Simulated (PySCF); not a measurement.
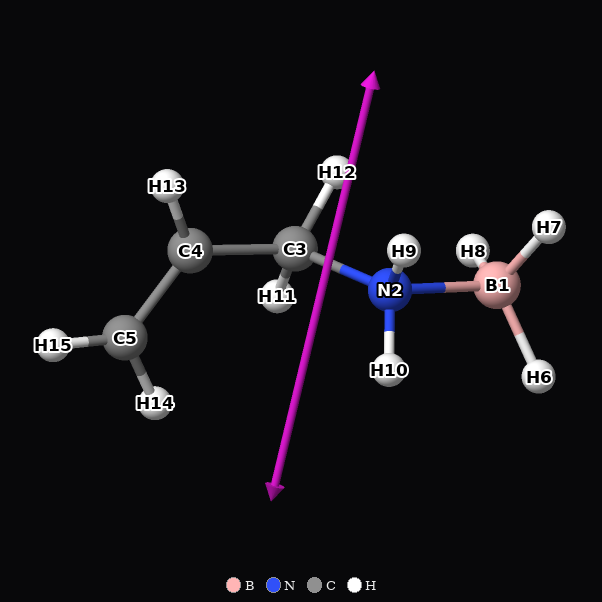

The double arrow shows the direction of the transition dipole to excited singlet state 3 (its length means nothing). Geometry: a frame of a GFN2-xTB molecular-dynamics simulation, not a minimum. Method: TDDFT PBE0/def2-SVPD, vertical, gas phase, core orbitals frozen in the response (PySCF 2.14.0).

**Give its energy, strength and character.**

6.41 eV (193 nm), oscillator strength 0.016, mainly HOMO → LUMO+1 (weight 0.94); transition dipole 0.80 D.

The TDDFT PBE0/def2-SVPD run behind this (15 atoms in its input) took 33 s on one thread of Arm Neoverse N1, with a peak memory of 0.74 GiB. The host was shared with other jobs, which can slow a run.
